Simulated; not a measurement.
# 1T-SnI₂ monolayer from above and from the side

1T-SnI₂ monolayer; a = 4.468 Å in the plane. The picture shows the structure after relaxing the atoms with PBE with D3(BJ) dispersion.

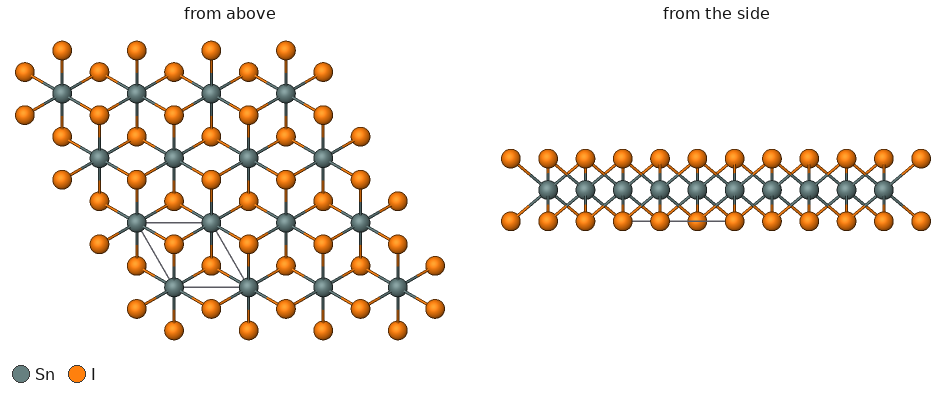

From bottom to top the planes hold I, Sn, I, and the layer measures 3.76 Å from the lowest to the highest nuclei. Each Sn has six I neighbours, 3.19 Å away, at the corners of an octahedron. Seen from above, the upper and lower neighbours of Sn show at different places, turned by about 60°, which tells the octahedron from a prism.

Measured cost: 21 s on 4 threads of Arm Neoverse V1, shared host (relaxation of atoms, PBE-D3(BJ), SnI2, 3 atoms, charge -0.103734, k-mesh 12×12×1, cutoff 420 eV).
